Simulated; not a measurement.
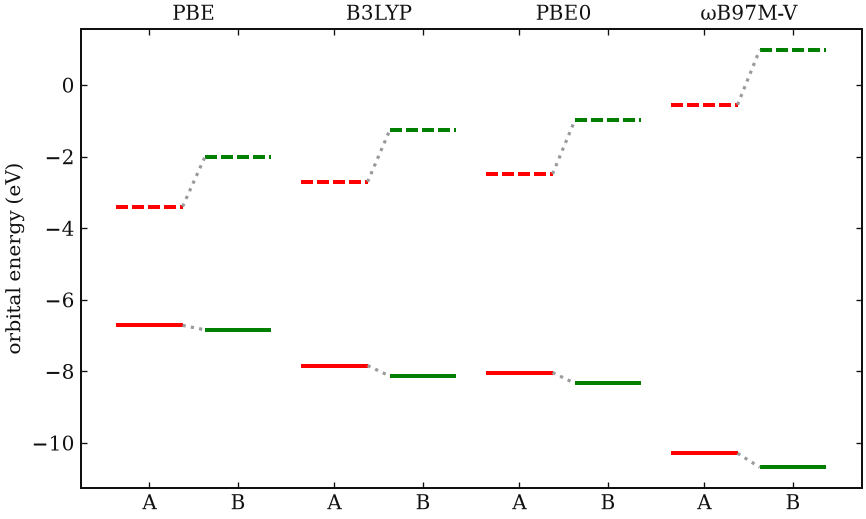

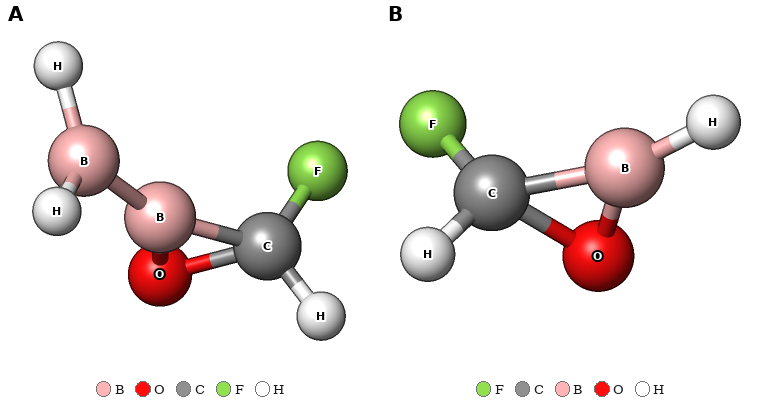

One change: A, CH₃B₂FO (SMILES BB1O[C@H]1F), becomes B, CH₂BFO (SMILES F[C@@H]1BO1). BH₂ on B is replaced by H. HOMO (solid) and LUMO (dashed) computed in def2-TZVPP at PBE0-D4/def2-TZVP geometries, both minima by their frequencies, gas phase. Empty levels above zero depend strongly on the basis.

Q: What does the change do to HOMO and LUMO?

A: PBE: the HOMO falls by 0.12 eV, the LUMO rises by 1.38 eV, and the separation goes from 3.32 to 4.82 eV. B3LYP: the HOMO falls by 0.29 eV, the LUMO rises by 1.45 eV, and the separation goes from 5.13 to 6.87 eV. PBE0: the HOMO falls by 0.30 eV, the LUMO rises by 1.49 eV, and the separation goes from 5.55 to 7.34 eV. ωB97M-V: the HOMO falls by 0.39 eV, the LUMO rises by 1.54 eV, and the separation goes from 9.74 to 11.66 eV.

Q: Do the functionals agree on the effect?

A: They agree on the direction for both levels; the HOMO shift lies between −0.39 and −0.12 eV and the LUMO shift between 1.38 and 1.54 eV, while the separations themselves differ by up to 6.8 eV between functionals.
